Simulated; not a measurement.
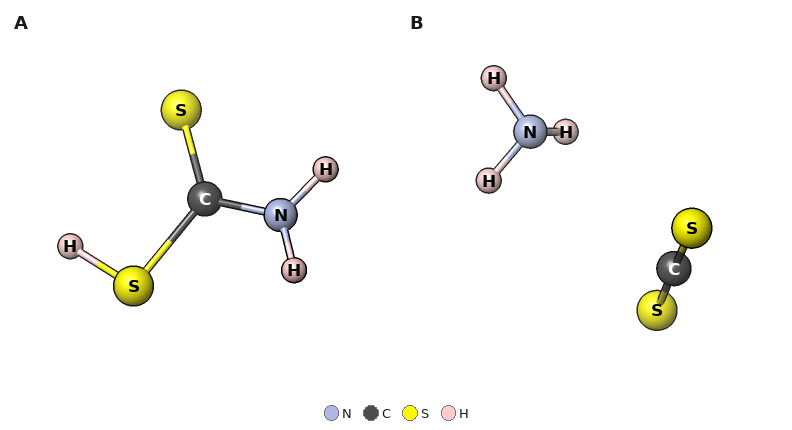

2 stationary structures of one formula. Geometries: PBE-D4/def2-SVP. Electronic energies: PBE-D4/def2-SVP, without zero-point energy. No frequency run is at hand to confirm each as a minimum. Each is one conformer, not always the lowest.

### Which structure is the most stable?

A is lowest (Cs); B lies 5.7 kcal/mol above it.

Run times: of two timed runs behind this (inputs of 7 atoms), the shorter took 5.5 s of wall time and the longer 26 s, on 2 threads of AMD EPYC 7B13. The hosts were shared, and the program was a development build.
